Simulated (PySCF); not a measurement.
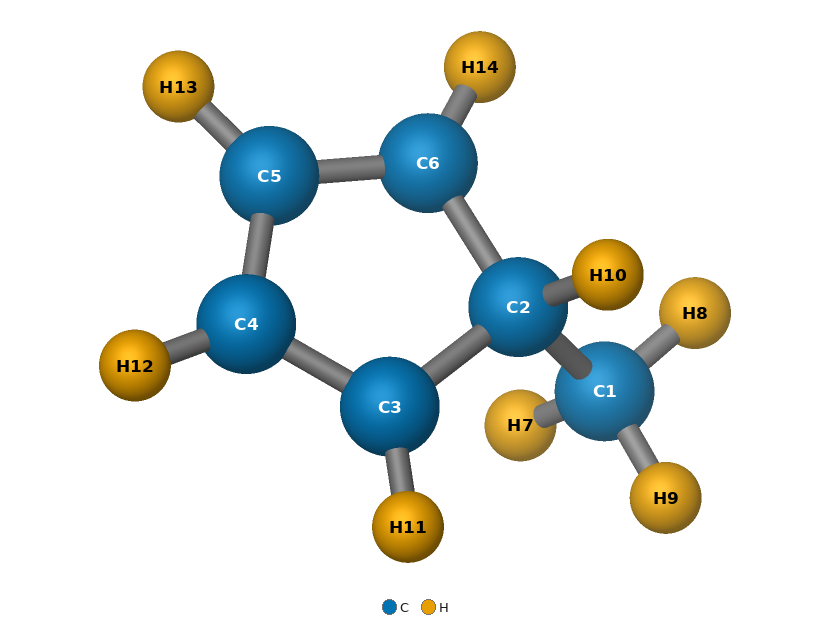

The species has charge +1 and is a spin doublet. The geometry was computed by an optimisation with GFN2-xTB. No frequency run is at hand to confirm it as a minimum. Method: UKS B3LYP, pcH-1 on C H, non-relativistic (PySCF 2.14.0). Fermi-contact and spin-dipolar terms alone, no spin-orbit part.

Question. Which nucleus has the largest dipolar (anisotropic) hyperfine coupling?

Answer. 13C at C3, C6: principal values −39.5, −38.7, 78.2 MHz.

List the isotropic and dipolar parts for the nuclei with the largest dipolar parts, one of each equivalent set.

```tsv
atom	isotope	a_iso (MHz)	dipolar part (MHz)
C3	13C	37.5	−39.5, −38.7, 78.2
H11	1H	−33.5	−19.1, −2.8, 21.9
C4	13C	−7.2	−8.5, −6.7, 15.3
H12	1H	−7.3	−6.5, −3.3, 9.8
H10	1H	−4.9	−5.3, 0.4, 4.9
H7	1H	−0.3	−3.3, −1.5, 4.8
H8	1H	12.6	−2.2, −1.5, 3.7
C2	13C	−19.1	−1.5, 0.6, 0.9
```

The PySCF run behind this (14 atoms in its input) took 36 s of wall time on one thread of Arm Neoverse V2, with a peak memory of 0.85 GiB. The host was shared with other jobs.
